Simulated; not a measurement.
# SiS2 (model cell, started as fluorite): a soft mode frozen in, part 2 of 3

Aim: this structure of SiS2 (model cell, started as fluorite) is to be tested for unstable modes, and one is followed downhill.

DFT PBEsol, scalar-relativistic, plane waves, PAW.

So far, highest frequency on the path or at a solved wavevector (cm⁻¹): step 2 (phonons on a q mesh) 223. Also lowest frequency on the path (cm⁻¹): step 2 -370.

The structure was built from a prototype and need not be the compound's stable phase.

## Step 5: Energy along the mode, all amplitudes (two of the runs are shown above)

An imaginary frequency means negative curvature, so the energy should fall and then rise again as anharmonic terms take over.

This step gave:

```yaml
depth_at_the_lowest_point_sampled: 331.4 meV/atom
largest_atomic_shift_at_that_point: 0.45 Å
```

Table of energy from the parent by largest atomic shift:

```csv
largest atomic shift (Å),energy from the parent (meV/atom)
0.000,0
0.040,-7.68
0.080,-32.0
0.140,-87.7
0.220,-174
0.320,-268
0.450,-331
0.600,-312
```

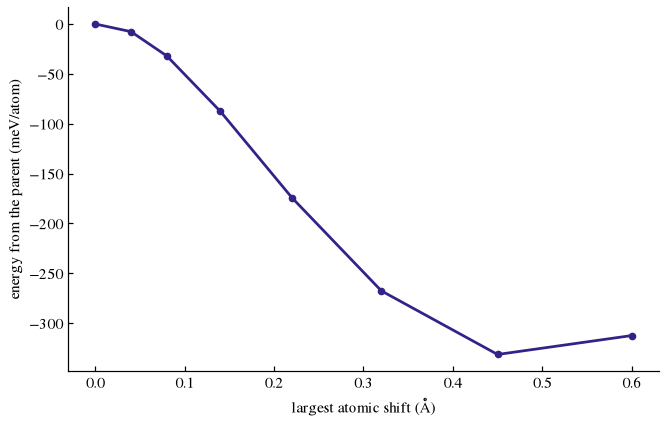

Energy from the parent against largest atomic shift.

Displacement at unit largest shift by atom:

```csv
atom,x (Å),y (Å),z (Å),size
Si1,0.00,0.00,0.00,0.00
Si2,0.00,0.00,0.00,0.00
S3,1.00,0.00,0.00,1.00
S4,-1.00,0.00,0.00,1.00
S5,1.00,0.00,0.00,1.00
S6,-1.00,0.00,0.00,1.00
```

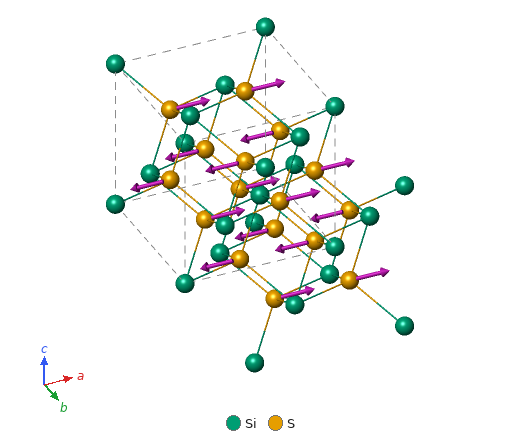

Displacement at unit largest shift as arrows, the longest 1 Å. 1×2×1 conventional cells are drawn. Some periodic images of atoms are drawn too.

The lowest of the steps tried is at 0.45 Å, 331 meV/atom below the parent; the bottom of the well need not coincide with a step.

## Step 6: Relaxation from the frozen mode

Starting from the lowest point found, all atoms and the cell are let go, so that strain and other modes of the same symmetry can join in.

Input file input.yaml:

```yaml
crystal:
  lattice:
    - [0.0, -2.9201004363, -2.9201004363]
    - [0.0, 2.9201004363, -2.9201004363]
    - [5.8402008726, 0.0, 0.0]
  atoms:
    - { symbol: Si, position: [0.5, 0.5, 0.5] }
    - { symbol: Si, position: [0.0, 0.0, 0.0] }
    - { symbol: S, position: [0.0, 0.5, 0.8270521442] }
    - { symbol: S, position: [0.5, 0.0, 0.1729478558] }
    - { symbol: S, position: [0.0, 0.5, 0.3270521442] }
    - { symbol: S, position: [0.5, 0.0, 0.6729478558] }
kpoints:
  mp_grid: { grid: [8, 8, 6] }
hamiltonian:
  xc: pbesol
scf:
  occupations: { method: methfessel_paxton, width: 0.15 }
output:
  forces: true
  stress: true
  eigenvalues: true
relax:
  adjacent_minimum: "off"
  f_tol: 0.002
  max_steps: 120
  cell: { stress_tol: 0.03 }
```

The run is started by

```bash
$ dft run input.yaml --threads 4 --pin off --max-ram 7168MiB --backend cpu --events-out ev --progress --plain --runs-dir out
```

Numbers of over 12 decimals in the logs are rounded to 6 here.

The program printed:

```text
[...]
Crystal: 6 atoms, lattice volume = 99.599 Å³
Basis set: ecut = 420 eV, 1923 PW (Γ), exchange–correlation on 60×60×80 points (8 copies of the dense FFT grid, shifted against one another)
Bands: 22, of which v1, the nominal top of the filled ones, is band 16 counted from 1 (15 counted from 0)
Symmetry: 16 space group operations
[...]
k-points: 60 of 384
[...]
SCF iter   1: F=—  HF=-4782.858112 eV  |F-HF|=—  |Δ(HF+E_count)|=         —  Δρ=6.20e-3  dr2=4.25e-2  ethr=1.77e-3  ⟨swp⟩=6.8  Hψ=7349  notcnv=0
[...]
SCF iter   7: F=-4782.847277 eV  HF=-4782.847277 eV  |F-HF|=3.68e-9  |Δ(HF+E_count)|=   1.27e-7  S|Δr|=    0.00e0  Δρ=1.73e-6  dr2=2.39e-9  ethr=3.13e-10  ⟨swp⟩=7.8  Hψ=5557  notcnv=0
SCF 1 converged in 7 iterations: F = -4782.847277 eV  dr2 = 2.39e-9
[...]
relax step   1: F+E_penalty+E_count = -4782.84727724 eV  Δ(F+E_penalty+E_count) = +0.000e0 eV  max|allowed force component| = 3.096e-1 eV/Å  Δτ_max = 0.0000 Å  P = -0.171 GPa  Ω = 99.599 Å³  (7 SCF iters, dr2 threshold 1.00e-7 eV, accepted)
Crystal: 6 atoms, lattice volume = 101.181 Å³
Basis set: ecut = 420 eV, 1981 PW (Γ), exchange–correlation on 60×60×80 points (8 copies of the dense FFT grid, shifted against one another)
[...]
SCF iter   5: F=-4783.302623 eV  HF=-4783.302623 eV  |F-HF|=6.17e-8  |Δ(HF+E_count)|=   1.09e-6  S|Δr|=    0.00e0  Δρ=1.38e-5  dr2=2.03e-7  ethr=1.87e-9  ⟨swp⟩=4.2  Hψ=6666  notcnv=0
SCF 2 converged in 5 iterations: F = -4783.302623 eV  dr2 = 2.03e-7
[...]
relax step   2: F+E_penalty+E_count = -4783.30262274 eV  Δ(F+E_penalty+E_count) = -4.553e-1 eV  max|allowed force component| = 4.991e-3 eV/Å  Δτ_max = 0.0227 Å  P = -1.071 GPa  Ω = 101.181 Å³  energy of the carried Pulay correction = -1.346e-4 eV  (5 SCF iters, dr2 threshold 6.00e-7 eV, accepted)
Crystal: 6 atoms, lattice volume = 101.231 Å³
Basis set: ecut = 420 eV, 1997 PW (Γ), exchange–correlation on 60×60×80 points (8 copies of the dense FFT grid, shifted against one another)
[...]
SCF iter   6: F=-4783.692398 eV  HF=-4783.692398 eV  |F-HF|=1.20e-8  |Δ(HF+E_count)|=   7.83e-7  S|Δr|=    0.00e0  Δρ=4.22e-6  dr2=1.92e-8  ethr=1.87e-9  ⟨swp⟩=5.2  Hψ=5826  notcnv=0
SCF 3 converged in 6 iterations: F = -4783.692398 eV  dr2 = 1.92e-8
[...]
relax step   3: F+E_penalty+E_count = -4783.69239773 eV  Δ(F+E_penalty+E_count) = -3.898e-1 eV  max|allowed force component| = 2.475e-1 eV/Å  Δτ_max = 0.0090 Å  P = -0.789 GPa  Ω = 101.231 Å³  energy of the carried Pulay correction = -1.388e-4 eV  (6 SCF iters, dr2 threshold 6.00e-7 eV, accepted)
[... from here on, the SCF cycles and remarks between the steps are left out ...]
relax step   4: F+E_penalty+E_count = -4783.92124348 eV  Δ(F+E_penalty+E_count) = -2.288e-1 eV  max|allowed force component| = 1.338e-1 eV/Å  Δτ_max = 0.0291 Å  P = -0.066 GPa  Ω = 102.015 Å³  energy of the carried Pulay correction = -2.047e-4 eV  (6 SCF iters, dr2 threshold 6.00e-7 eV, accepted)
relax step   5: F+E_penalty+E_count = -4784.09350483 eV  Δ(F+E_penalty+E_count) = -1.723e-1 eV  max|allowed force component| = 6.344e-3 eV/Å  Δτ_max = 0.0288 Å  P = +0.922 GPa  Ω = 102.702 Å³  energy of the carried Pulay correction = -2.620e-4 eV  (6 SCF iters, dr2 threshold 6.00e-7 eV, accepted)
relax step   6: F+E_penalty+E_count = -4784.25772563 eV  Δ(F+E_penalty+E_count) = -1.642e-1 eV  max|allowed force component| = 2.649e-4 eV/Å  Δτ_max = 0.0172 Å  P = +1.112 GPa  Ω = 103.774 Å³  energy of the carried Pulay correction = -3.507e-4 eV  (5 SCF iters, dr2 threshold 6.00e-7 eV, accepted)
relax step   7: F+E_penalty+E_count = -4784.42626218 eV  Δ(F+E_penalty+E_count) = -1.685e-1 eV  max|allowed force component| = 4.064e-2 eV/Å  Δτ_max = 0.0180 Å  P = +1.345 GPa  Ω = 104.761 Å³  energy of the carried Pulay correction = -4.316e-4 eV  (5 SCF iters, dr2 threshold 6.00e-7 eV, accepted)
relax step   8: F+E_penalty+E_count = -4784.60013537 eV  Δ(F+E_penalty+E_count) = -1.739e-1 eV  max|allowed force component| = 6.382e-2 eV/Å  Δτ_max = 0.0159 Å  P = +1.582 GPa  Ω = 105.563 Å³  energy of the carried Pulay correction = -4.966e-4 eV  (5 SCF iters, dr2 threshold 6.00e-7 eV, accepted)
relax step   9: F+E_penalty+E_count = -4784.77450118 eV  Δ(F+E_penalty+E_count) = -1.744e-1 eV  max|allowed force component| = 7.822e-2 eV/Å  Δτ_max = 0.0151 Å  P = +1.755 GPa  Ω = 106.287 Å³  energy of the carried Pulay correction = -5.550e-4 eV  (5 SCF iters, dr2 threshold 6.00e-7 eV, accepted)
relax step  10: F+E_penalty+E_count = -4784.93951760 eV  Δ(F+E_penalty+E_count) = -1.650e-1 eV  max|allowed force component| = 1.798e-1 eV/Å  Δτ_max = 0.0021 Å  P = +1.006 GPa  Ω = 107.027 Å³  energy of the carried Pulay correction = -6.141e-4 eV  (5 SCF iters, dr2 threshold 6.00e-7 eV, accepted)
relax step  11: F+E_penalty+E_count = -4785.06561642 eV  Δ(F+E_penalty+E_count) = -1.261e-1 eV  max|allowed force component| = 4.043e-1 eV/Å  Δτ_max = 0.0415 Å  P = +2.558 GPa  Ω = 107.880 Å³  energy of the carried Pulay correction = -6.819e-4 eV  (5 SCF iters, dr2 threshold 6.00e-7 eV, accepted)
relax step  12: F+E_penalty+E_count = -4785.19092670 eV  Δ(F+E_penalty+E_count) = -1.253e-1 eV  max|allowed force component| = 3.157e-1 eV/Å  Δτ_max = 0.0193 Å  P = +0.663 GPa  Ω = 107.849 Å³  energy of the carried Pulay correction = -6.794e-4 eV  (5 SCF iters, dr2 threshold 6.00e-7 eV, accepted)
relax step  13: F+E_penalty+E_count = -4785.27042997 eV  Δ(F+E_penalty+E_count) = -7.950e-2 eV  max|allowed force component| = 5.849e-2 eV/Å  Δτ_max = 0.0312 Å  P = +0.882 GPa  Ω = 109.456 Å³  energy of the carried Pulay correction = -8.055e-4 eV  (5 SCF iters, dr2 threshold 6.00e-7 eV, accepted)
relax step  14: F+E_penalty+E_count = -4785.28626132 eV  Δ(F+E_penalty+E_count) = -1.583e-2 eV  max|allowed force component| = 1.209e-2 eV/Å  Δτ_max = 0.0091 Å  P = -0.157 GPa  Ω = 110.870 Å³  energy of the carried Pulay correction = -9.149e-4 eV  (4 SCF iters, dr2 threshold 6.00e-7 eV, accepted)
relax step  15: F+E_penalty+E_count = -4785.28635639 eV  Δ(F+E_penalty+E_count) = -9.507e-5 eV  max|allowed force component| = 2.469e-3 eV/Å  Δτ_max = 0.0001 Å  P = +0.016 GPa  Ω = 110.671 Å³  energy of the carried Pulay correction = -8.996e-4 eV  (4 SCF iters, dr2 threshold 6.39e-8 eV, accepted)
relax step  16: F+E_penalty+E_count = -4785.28635846 eV  Δ(F+E_penalty+E_count) = -2.072e-6 eV  max|allowed force component| = 5.504e-4 eV/Å  Δτ_max = 0.0002 Å  P = +0.001 GPa  Ω = 110.706 Å³  energy of the carried Pulay correction = -9.023e-4 eV  (5 SCF iters, dr2 threshold 3.81e-10 eV, accepted)
relax step  17: F+E_penalty+E_count = -4785.84946203 eV  Δ(F+E_penalty+E_count) = -5.631e-1 eV  max|allowed force component| = 9.272e-3 eV/Å  Δτ_max = 0.0000 Å  P = +2.304 GPa  Ω = 110.706 Å³  stress off target by 6.81e0 GPa  SCF on the basis re-selected at this cell (its energy is not comparable with the rows above)  (7 SCF iters)
relax step  18: F+E_penalty+E_count = -4785.97653678 eV  Δ(F+E_penalty+E_count) = -1.271e-1 eV  max|allowed force component| = 3.985e-2 eV/Å  Δτ_max = 0.0153 Å  P = +1.633 GPa  Ω = 112.673 Å³  energy of the carried Pulay correction = -1.993e-4 eV  (5 SCF iters, dr2 threshold 6.00e-7 eV, accepted)
relax step  19: F+E_penalty+E_count = -4786.06916786 eV  Δ(F+E_penalty+E_count) = -9.263e-2 eV  max|allowed force component| = 3.810e-3 eV/Å  Δτ_max = 0.0184 Å  P = +1.229 GPa  Ω = 114.932 Å³  energy of the carried Pulay correction = -4.764e-4 eV  (5 SCF iters, dr2 threshold 6.00e-7 eV, accepted)
relax step  20: F+E_penalty+E_count = -4786.13054236 eV  Δ(F+E_penalty+E_count) = -6.137e-2 eV  max|allowed force component| = 4.298e-2 eV/Å  Δτ_max = 0.0156 Å  P = +0.737 GPa  Ω = 117.247 Å³  energy of the carried Pulay correction = -8.266e-4 eV  (5 SCF iters, dr2 threshold 6.00e-7 eV, accepted)
relax step  21: F+E_penalty+E_count = -4786.16650103 eV  Δ(F+E_penalty+E_count) = -3.596e-2 eV  max|allowed force component| = 5.759e-2 eV/Å  Δτ_max = 0.0224 Å  P = +0.440 GPa  Ω = 120.546 Å³  energy of the carried Pulay correction = -1.458e-3 eV  (5 SCF iters, dr2 threshold 6.00e-7 eV, accepted)
relax step  22: F+E_penalty+E_count = -4786.18444222 eV  Δ(F+E_penalty+E_count) = -1.794e-2 eV  max|allowed force component| = 2.112e-3 eV/Å  Δτ_max = 0.0150 Å  P = +0.129 GPa  Ω = 123.080 Å³  energy of the carried Pulay correction = -1.980e-3 eV  (5 SCF iters, dr2 threshold 6.00e-7 eV, accepted)
relax step  23: F+E_penalty+E_count = -4786.18740109 eV  Δ(F+E_penalty+E_count) = -2.959e-3 eV  max|allowed force component| = 4.429e-4 eV/Å  Δτ_max = 0.0089 Å  P = +0.040 GPa  Ω = 124.545 Å³  energy of the carried Pulay correction = -2.273e-3 eV  (5 SCF iters, dr2 threshold 5.86e-7 eV, accepted)
relax step  24: F+E_penalty+E_count = -4786.18763437 eV  Δ(F+E_penalty+E_count) = -2.333e-4 eV  max|allowed force component| = 1.356e-3 eV/Å  Δτ_max = 0.0037 Å  P = +0.011 GPa  Ω = 125.168 Å³  energy of the carried Pulay correction = -2.396e-3 eV  (5 SCF iters, dr2 threshold 4.88e-8 eV, accepted)
relax step  25: F+E_penalty+E_count = -4786.18762146 eV  Δ(F+E_penalty+E_count) = +1.291e-5 eV  max|allowed force component| = 4.388e-4 eV/Å  Δτ_max = 0.0006 Å  P = -0.001 GPa  Ω = 125.283 Å³  energy of the carried Pulay correction = -2.419e-3 eV  (5 SCF iters, dr2 threshold 2.45e-9 eV, accepted)
relax step  26: F+E_penalty+E_count = -4786.19997434 eV  Δ(F+E_penalty+E_count) = -1.235e-2 eV  max|allowed force component| = 7.505e-4 eV/Å  Δτ_max = 0.0000 Å  P = +0.097 GPa  Ω = 125.283 Å³  stress off target by 2.75e-1 GPa  SCF on the basis re-selected at this cell (its energy is not comparable with the rows above)  (5 SCF iters)
relax step  27: F+E_penalty+E_count = -4786.20169605 eV  Δ(F+E_penalty+E_count) = -1.722e-3 eV  max|allowed force component| = 7.158e-3 eV/Å  Δτ_max = 0.0092 Å  P = +0.045 GPa  Ω = 126.888 Å³  energy of the carried Pulay correction = -1.312e-4 eV  (5 SCF iters, dr2 threshold 1.89e-7 eV, accepted)
relax step  28: F+E_penalty+E_count = -4786.20185053 eV  Δ(F+E_penalty+E_count) = -1.545e-4 eV  max|allowed force component| = 2.417e-3 eV/Å  Δτ_max = 0.0033 Å  P = +0.034 GPa  Ω = 127.459 Å³  energy of the carried Pulay correction = -1.825e-4 eV  (5 SCF iters, dr2 threshold 4.21e-8 eV, accepted)
relax step  29: F+E_penalty+E_count = -4786.20185732 eV  Δ(F+E_penalty+E_count) = -6.788e-6 eV  max|allowed force component| = 7.731e-4 eV/Å  Δτ_max = 0.0006 Å  P = +0.001 GPa  Ω = 127.610 Å³  energy of the carried Pulay correction = -1.964e-4 eV  (4 SCF iters, dr2 threshold 6.48e-9 eV, accepted)
relax step  30: F+E_penalty+E_count = -4786.20185230 eV  Δ(F+E_penalty+E_count) = +5.022e-6 eV  max|allowed force component| = 1.393e-4 eV/Å  Δτ_max = 0.0004 Å  P = -0.001 GPa  Ω = 127.683 Å³  energy of the carried Pulay correction = -2.032e-4 eV  (6 SCF iters, accepted)
Basis set: ecut = 420 eV, 2503 PW (Γ), exchange–correlation on 48×48×160 points (8 copies of the dense FFT grid, shifted against one another)
[...]
SCF iter   5: F=-4786.202086 eV  HF=-4786.202086 eV  |F-HF|=0.00e0  |Δ(HF+E_count)|=  2.73e-12  S|Δr|=    0.00e0  Δρ=9.84e-8  dr2=6.43e-12  ethr=1.00e-12  ⟨swp⟩=6.9  Hψ=6378  notcnv=0
SCF 31 converged in 5 iterations: F = -4786.202086 eV  dr2 = 6.43e-12
relax step  31: F+E_penalty+E_count = -4786.20208561 eV  Δ(F+E_penalty+E_count) = -2.333e-4 eV  max|allowed force component| = 1.643e-4 eV/Å  Δτ_max = 0.0000 Å  P = -0.000 GPa  Ω = 127.683 Å³  stress off target by 3.45e-3 GPa  SCF on the basis re-selected at this cell (its energy is not comparable with the rows above)  (5 SCF iters)
[...]
SCF converged after 5 iterations
[...]
Free energy (F): -4786.202086 eV
[...]
Internal energy: -4786.202086 eV  (E = F + TS)
E sigma→0 (E₀):  -4786.202086 eV
Fermi energy:    5.723795 eV
Step filling:    the computed levels leave a gap of 1.4806 eV = 9.9 smearing widths at the electron count; against every level under it full and every level over it empty, smearing changes F+E_penalty+E_count by +4.24e-11 meV and its σ→0 estimate by -4.90e-10 meV
[...]
--- Forces (eV/Å), atoms counted from 1 ---
  atom   1  Si     0.00000000     0.00000000     0.00000000
  atom   2  Si     0.00000000     0.00000000    -0.00000000
  atom   3  S      0.00016431     0.00000000    -0.00000000
  atom   4  S     -0.00016431    -0.00000000    -0.00000000
  atom   5  S      0.00016431     0.00000000     0.00000000
  atom   6  S     -0.00016431    -0.00000000     0.00000000
  max |Σ_I F_I| component: 1.39e-17 eV/Å
--- Stress (GPa, compression-positive) ---
        0.003449      -0.000000       0.000000
       -0.000000      -0.002134      -0.000000
        0.000000       0.000000      -0.002134
  P = ⅓ Tr σ = -0.0003 GPa (-0.003 kbar)
--- Band table (eV; the first three rows and the last of 60) ---
  k-point 0: bands = [... 12 lower, 4.2821, 4.2821, 4.5228, 4.5228, 6.4457, 6.6513, 7.0173, 7.4740, ... 2 higher]
  k-point 1: bands = [... 12 lower, 4.2904, 4.2904, 4.5141, 4.5141, 6.4540, 6.6336, 7.0745, 7.4627, ... 2 higher]
  k-point 2: bands = [... 12 lower, 4.3093, 4.3093, 4.4944, 4.4944, 6.4829, 6.5879, 7.2043, 7.4207, ... 2 higher]
  k-point 59: bands = [... 12 lower, 1.4863, 1.4863, 2.8938, 2.8938, 7.5517, 7.5517, 7.5683, 7.5683, ... 2 higher]
--- Relaxed structure (28 steps of the walk, 28 accepted, 3 SCFs on fresh bases) ---
  F+E_penalty+E_count = -4786.20208561 eV   max|allowed force component| = 1.643e-4 eV/Å   (the final SCF, on the basis selected at the relaxed cell)
  cell:  # Å, volume = 127.6829 Å³
    - [0, -2.367793, -2.367793]
    - [0, 2.367793, -2.367793]
    - [11.387155, 0, 0.0]
  atoms:
    - { symbol: Si, position: [0.5, 0.5, 0.5] }
    - { symbol: Si, position: [0, 0, 2.660906958160378e-19] }
    - { symbol: S, position: [0.0, 0.5, 0.881136] }
    - { symbol: S, position: [0.5, 0.0, 0.118864] }
    - { symbol: S, position: [0.0, 0.5, 0.381136] }
    - { symbol: S, position: [0.5, 0.0, 0.618864] }
```

It took 21 s on 4 threads of AMD EPYC 9R45, shared host; peak memory 0.58 GiB.

Relaxation path (22 of 31):

```csv
step,energy less that of the first step (eV),largest force component (eV/Å),pressure (GPa),volume (Å³)
1,0.0000,0.3096,-0.17,99.60
2,-0.4553,0.0050,-1.07,101.18
4,-1.0740,0.1338,-0.07,102.01
5,-1.2462,0.0063,0.92,102.70
7,-1.5790,0.0406,1.35,104.76
8,-1.7529,0.0638,1.58,105.56
10,-2.0922,0.1798,1.01,107.03
11,-2.2183,0.4043,2.56,107.88
12,-2.3436,0.3157,0.66,107.85
14,-2.4390,0.0121,-0.16,110.87
15,-2.4391,0.0025,0.02,110.67
17*,-3.0022,0.0093,2.30,110.71
18,-3.1293,0.0399,1.63,112.67
20,-3.2833,0.0430,0.74,117.25
21,-3.3192,0.0576,0.44,120.55
22,-3.3372,0.0021,0.13,123.08
24,-3.3404,0.0014,0.01,125.17
25,-3.3403,0.0004,0.00,125.28
27,-3.3544,0.0072,0.04,126.89
28,-3.3546,0.0024,0.03,127.46
30,-3.3546,0.0001,0.00,127.68
31*,-3.3548,0.0002,0.00,127.68
```

Relaxation steps marked * repeat the geometry before them on a plane-wave basis chosen anew for their cell, so energy and pressure can jump there. Other such steps can lie between the rows shown.

The run keeps the 16 symmetry operations that it works with, so distortions that break them were not tested.

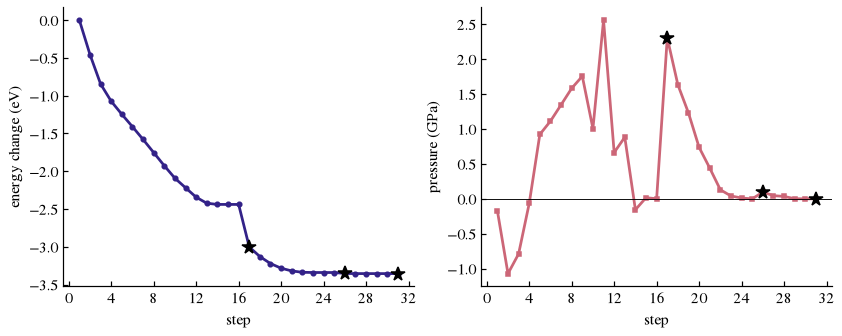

Energy and pressure along the relaxation. Stars mark steps on a basis chosen anew.

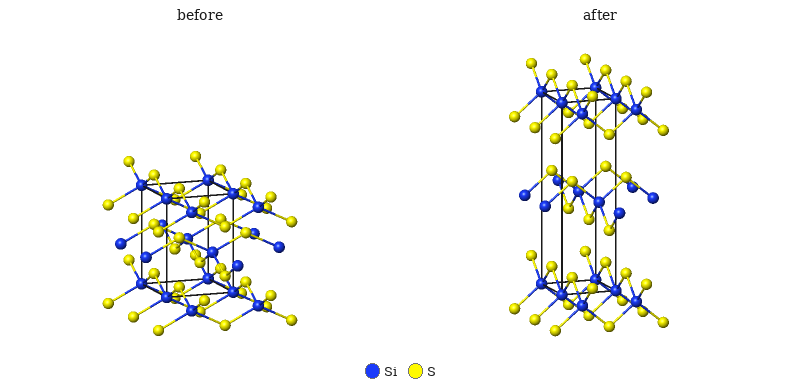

Before and after, at one scale.

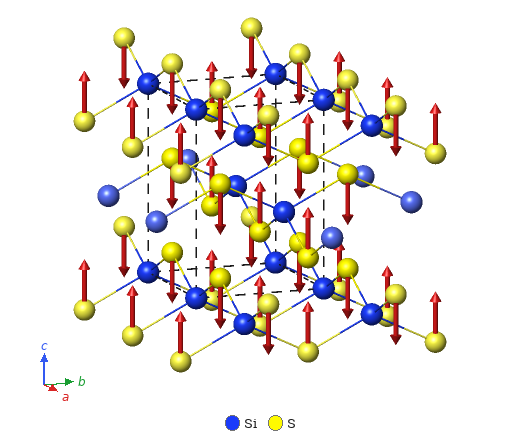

Displacements in the relaxation, exaggerated, measured against the changing cell; the longest in the cell stands for 0.62 Å. 2×1×1 cells are drawn. Some periodic images of atoms are drawn too.

```csv
cell as run,before,after,change
a (Å),4.130,3.349,-18.9 %
b (Å),4.130,3.349,-18.9 %
c (Å),5.840,11.387,+95.0 %
volume (Å³/atom),16.60,21.28,+28.2 %
```

The atoms that moved most (Å, as changes of fractional coordinates times the final cell):

```csv
atom,dx,dy,dz,length
S4,-0.616,0.000,0.000,0.616
S3,0.616,0.000,0.000,0.616
S6,-0.616,0.000,0.000,0.616
S5,0.616,0.000,0.000,0.616
```

The relaxed structure:

```xyz
6
Lattice="0.0000 -2.3678 -2.3678 0.0000 2.3678 -2.3678 11.3872 0.0000 0.0000" Properties=species:S:1:pos:R:3 pbc="T T T"
Si    5.6936    0.0000   -2.3678
Si    0.0000    0.0000    0.0000
S    10.0336    1.1839   -1.1839
S     1.3535   -1.1839   -1.1839
S     4.3400    1.1839   -1.1839
S     7.0471   -1.1839   -1.1839
```

This step gave:

- pressure: -2.73e-4 GPa
- volume per atom: 21.28 Å³
- gap on the k-mesh: 1.481 eV

The distorted start has space group P4_2/nmc; the relaxation ends in P4_2/nmc.

[end of part 2 of 3]

[Logs are printed without paths, hosts, clocks, repeated set-up lines and the standing remarks that a program may print on its own settings, such as how far it seeks lower states.]

[Hosts, paths, dates, database ids (printed as entryN), source tags and the programs' standing remarks are cut or masked in the printed files.]
